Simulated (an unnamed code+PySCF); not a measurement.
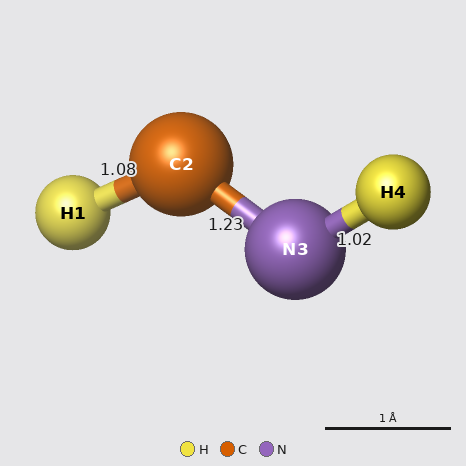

The species is neutral and a spin doublet. Geometry: a fixed input geometry, not necessarily a minimum. Basis: cc-pVTZ. Computed at fixed atoms with the unnamed code. R, U and RO name restricted, unrestricted and restricted open-shell orbitals; core potentials come with def2 and Stuttgart sets past Kr, some runs use density fitting (about 1 meV), and each entry rests on the lowest determinant that the runs found.

```xyz
4
charge 0, multiplicity 2
H     0.0000    0.0953   -1.4891
C     0.0000   -0.3132   -0.4934
N     0.0000    0.3481    0.5405
H     0.0000   -0.1302    1.4421
```

Give total energies (hartree), correlation energies and ⟨S²⟩ of the determinant for RO-CCSD(T) (2 frozen); RO-MP2 (2 frozen); U-MP2 (2 frozen).

| method | energy (Eh) | correlation (mEh) | ⟨S²⟩ |
| --- | --- | --- | --- |
| U-MP2 (2 frozen) | -93.7720 | -335.1 | 0.82 |
| RO-MP2 (2 frozen) | -93.7775 | -346.0 | 0.75 |
| RO-CCSD(T) (2 frozen) | -93.8091 | -377.6 | 0.75 |
